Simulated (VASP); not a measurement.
# The band structure of InS

A single layer of InS with a hexagonal cell, 5.3 Å from its lowest to its highest nuclei; a = 3.789 Å in the plane. These bands were calculated in VASP with the PBE functional (a plane-wave cutoff of 300 eV and 9 × 9 × 1 k-points). Dots are the computed points. Zero is the top of the valence band.

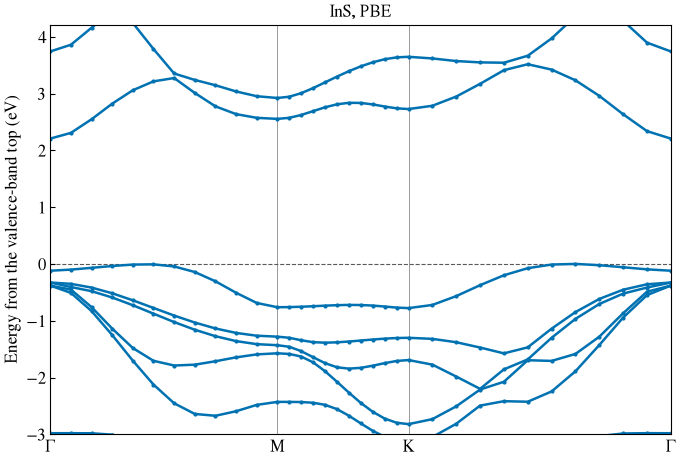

## Questions

1. Where on the path does the valence band peak?
2. Where is the bottom of the conduction band?
3. Is the gap on this path direct, and how large is it?

## Answers

1. Between Γ and K (about 36 % of the way from Γ). Another maximum, between Γ and M (about 45 % of the way from Γ), lies only 8 meV lower.
2. At Γ.
3. Indirect, 2.21 eV; the smallest vertical gap is 2.33 eV.

Gaps from PBE tend to fall short of measured ones, often by a third or more. Spin–orbit coupling is left out.

Cost of the run (VASP, SCF and bands, PBE, InS, 4 atoms, k-mesh 9×9×1, cutoff 300 eV): 66 s of wall time on 8 MPI ranks of Intel Xeon Platinum 8488C (Sapphire Rapids), shared host.
